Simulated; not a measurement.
Input file:

```
crystal:
  periodic: [false, false, false]
  atoms:
    - { symbol: Si, position_ang: [-1.011439, 0.237541, -0.469334] }
    - { symbol: F, position_ang: [-0.187602, -1.091968, -1.031094] }
    - { symbol: H, position_ang: [-2.145714, 0.449315, -1.422922] }
    - { symbol: H, position_ang: [-1.456025, 0.029627, 0.936011] }
    - { symbol: Cl, position_ang: [0.231311, 1.893547, -0.634904] }
    - { symbol: H, position_ang: [1.37257, -1.172736, 0.489886] }
    - { symbol: O, position_ang: [1.391019, -0.571571, 1.256461] }
    - { symbol: H, position_ang: [1.80578, 0.226345, 0.875896] }
basis:
  gaussian: { orbitals: def2-SVP }
hamiltonian:
  xc: pbe
  dispersion: d4
relax:
  f_tol: 0.03
  max_steps: 50
output:
  orbitals: {}
```

Launched as:

```sh
dft run input.yaml --threads 2 --pin off --max-ram 3072MiB --backend cpu --events-out ev --progress --plain --runs-dir out
```

The fields are those of the relaxed geometry.

Theory: RKS PBE-D4/def2-SVP.

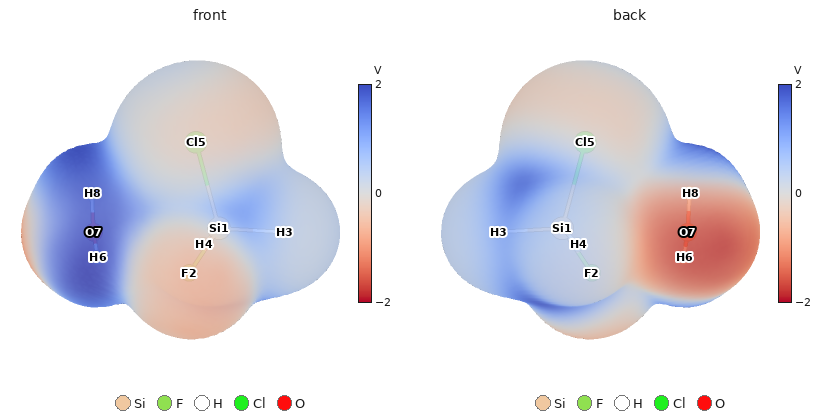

ClFH2Si···H2O. The electrostatic potential painted on the density surface at 0.002 e/bohr³, seen from the front and from behind; the colour scale runs from red (negative) to blue (positive).

**Describe the electrostatic potential map.**

The most negative region (about −1.5 V) lies over O7, the most positive (about +1.9 V) over H6 and H8. O7 is a likely acceptor of a hydrogen bond.

Time and hardware: the PBE-D4/def2-SVP relaxation behind this (8 atoms in its input) took 11 s of wall time on 2 threads of Arm Neoverse V1, with a peak memory of 0.14 GiB. The host was shared, so the time is rough. The program was a development build.
